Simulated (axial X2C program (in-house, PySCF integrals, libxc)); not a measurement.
# Relativistic diatomic calculation for AtAs⁺

- system: AtAs⁺, single determinant with M_S = 3/2 and |Λ| = 1 (not the lowest found).
- method: PBE0, spin-free X2C-1e, At dyall-cv3z, As dyall-cv3z (cores contracted) (axial X2C program (in-house, PySCF integrals, libxc))

### The input
```
{"zs": [85, 33], "q": 1, "bas": ["dyall-cv3z", "dyall-cv3z"], "levels": ["PBE0", "HF", "TPSSh"], "cc": true, "r0": 2.68, "thr": -1.0, "nmax": 90, "npts": 10, "nst": 2, "ntry": 6}
```

The line is the task of a batch: nuclear charges, charge, bases, the levels to run, a first guess of the distance and further settings. This report covers PBE0 without spin-orbit coupling. The log is that of the reference distance 2.519 Å, started from orbitals converged before.

Hardware: 1 thread of Intel Xeon (Granite Rapids), 64 GiB of memory available, shared host.

Launched within a batch (the task file carries these settings):
```bash
python <driver script> task.json out
```

### The program's output
```
spin-free X2C-1e  PBE0
basis functions 251  fitting functions 1408  grid points 5806
iter        total energy     max residual
   1     -25133.890299779     2.89e-05
   2     -25133.890299790     1.92e-05
   3     -25133.890299796     4.57e-06
   4     -25133.890299797     2.70e-06
converged
one-electron -35513.00633786  Coulomb 10294.74747326  exact exchange -124.30190604  xc functional -380.58799547  nuclear repulsion 589.25846631
```

### The points of the curve

```tsv
R (Å)	E (hartree)	dipole (D; origin at the first atom, positive when the second is positive)	highest filled (eV)	lowest empty (eV)
2.292	−25133.849107	2.93	−12.21	−12.74
2.368	−25133.868004	3.26	−12.27	−12.54
2.443	−25133.881304	3.59	−12.33	−12.37
2.519	−25133.890300	3.94	−12.39	−12.20
2.607	−25133.896629	4.36	−12.45	−12.02
2.695	−25133.899613	4.79	−12.52	−11.86
```

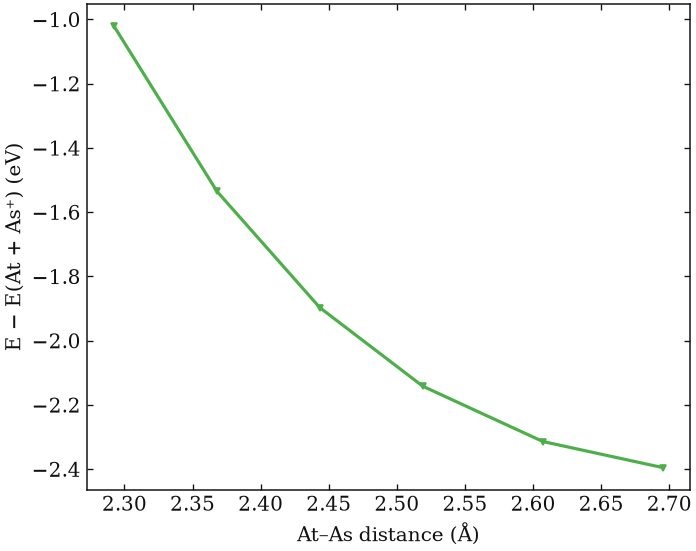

Figure 1. Energy at 6 bond lengths, for one set of occupations held fixed; the line joins the points. The lowest point is at 2.70 Å, the end of the range, so no minimum is bracketed. The lowest point lies 2.40 eV below At + As⁺.

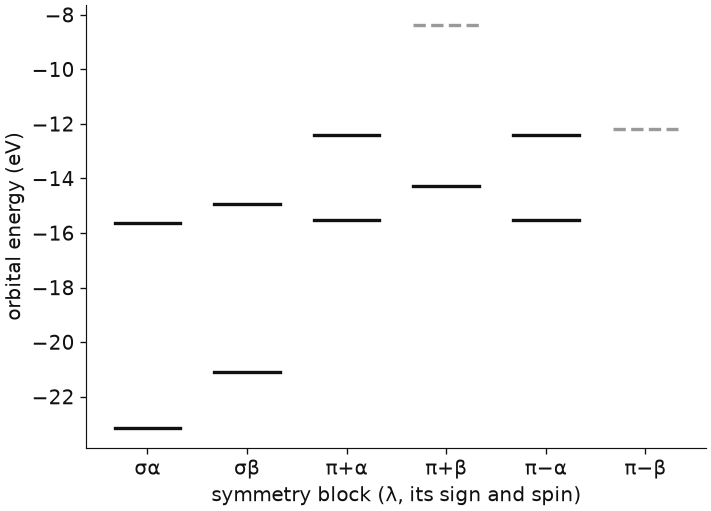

Figure 2. Orbital energies near the frontier at 2.52 Å, filled (solid) and empty (dashed); a label such as π−α means λ = −1 and α spin. The highest filled orbital (π+α; 81 % As p, 15 % At p) lies at −12.39 eV, the lowest empty one (π−β; 88 % At p, 9 % As p) at −12.20 eV.

### Results in brief

```
                    quantity      value
                     outcome  converged
largest ⟨S²⟩ along the curve       3.76
                   wall time      6.5 s
```

### Notes

To bear in mind: 6 of the 10 points asked for were kept; at some distances an empty level lies below a filled one, since the occupations are held fixed.
